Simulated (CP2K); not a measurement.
# The C K edge of urea in the gas phase

The C K edge of one free molecule of urea (CH₄N₂O), computed by linear-response time-dependent DFT in CP2K (PBE with 45 % exact exchange, aug-cc-pVDZ basis) at a relaxed geometry; the core level is corrected by the GW2X method. Each line is drawn as a Gaussian of 0.5 eV full width. The dashed line marks the ionisation threshold.

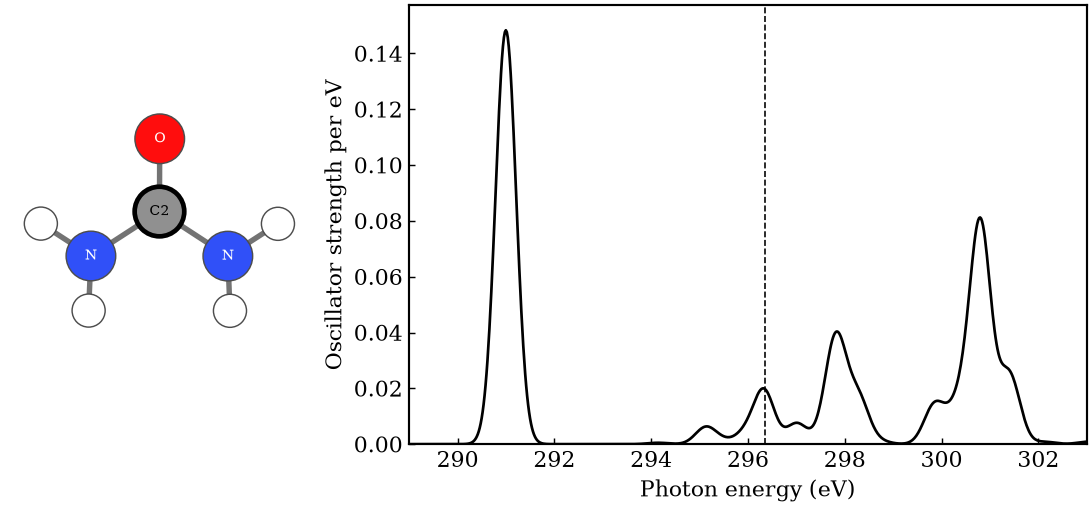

The first maximum lies at 291.0 eV, 5.4 eV below the threshold at 296.4 eV. C 1s lines computed in this way lie anywhere from about right to 2.5 eV too high, depending on the molecule; vibrations are left out. Lines above the threshold stand for a continuum and depend on the basis set.

Cost of the run (CP2K, core-level spectrum, PBEh(45%), all-electron, CH4N2O, 8 atoms, basis aug-cc-pVDZ): 13 s of wall time on 2 threads of Arm Neoverse V1, shared host.
